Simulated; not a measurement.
**How methods differ on SiH2OF (SMILES O[SiH]F)**

SiH2OF: 5 atoms, total charge 0, spin state doublet. As SMILES, `O[SiH]F`. The coordinates come from a PBE0-D4/def2-TZVP relaxation. This is one conformer, not always the lowest.

```csv
atom,x (Å),y (Å),z (Å)
O,-0.6152,-0.8846,-0.2763
Si,0.2839,0.2457,0.4931
F,0.2070,1.6465,-0.2831
H,-1.5645,-0.7651,-0.3380
H,1.6888,-0.2426,0.4044
```

Quantity: the energy change with the O1–Si2 bond stretched from 1.636 to 4.091 Å, in eV. The values are calculated.

```
            level                    kind  program  value (eV)  less FCI/STO-3G  CPU time (all runs)
       UHF/STO-3G            Hartree–Fock  unnamed        2.50            -0.22               0.62 s
      UPBE/STO-3G                     GGA  unnamed        3.85            +1.13                 10 s
  U-r2SCAN/STO-3G                meta-GGA  unnamed        3.74            +1.02                 31 s
     UPBE0/STO-3G           global hybrid  unnamed        3.63            +0.91                 11 s
UCAM-B3LYP/STO-3G  range-separated hybrid  unnamed        3.67            +0.95                 12 s
   UB2PLYP/STO-3G           double hybrid  unnamed        3.23            +0.51                 12 s
   RPA@PBE/STO-3G                     RPA  unnamed        2.32            -0.40                 14 s
      UMP2/STO-3G     perturbation theory  unnamed        2.81            +0.09               0.87 s
  UCCSD(T)/STO-3G   coupled cluster or CI  unnamed        2.71            -0.01                1.4 s
       FCI/STO-3G      exact in the basis  unnamed        2.72             0.00                 55 s
```

FCI/STO-3G is exact within its basis and frozen core, so for wave-function methods in that basis the difference is their error; functionals converge differently with the basis, so for them it is only a difference. The first shape isn't each level's own minimum. The values span 2.32 to 3.85 eV. All rows use very small basis sets, so even the best lies far from the true value. Times are those of the runs behind each value, whatever else they computed, on shared processors: orders of magnitude only.

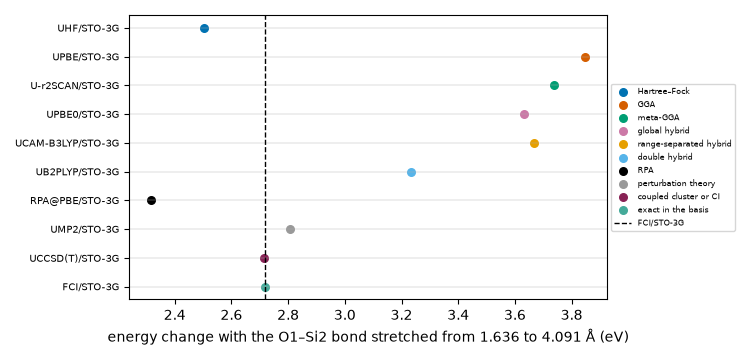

The values of the table, level by level.

Cost: 20 timed runs behind this (inputs of 5 atoms) took 0.16 to 38 s of wall time each (median 2.5 s), on one thread of Arm Neoverse V1. Launch command of the longest: `dft run in.yaml --threads 1 --pin off --max-ram 2610MiB --events-out events.jsonl --progress --plain --runs-dir runs`. The hosts were shared with other jobs. The program was a development build.
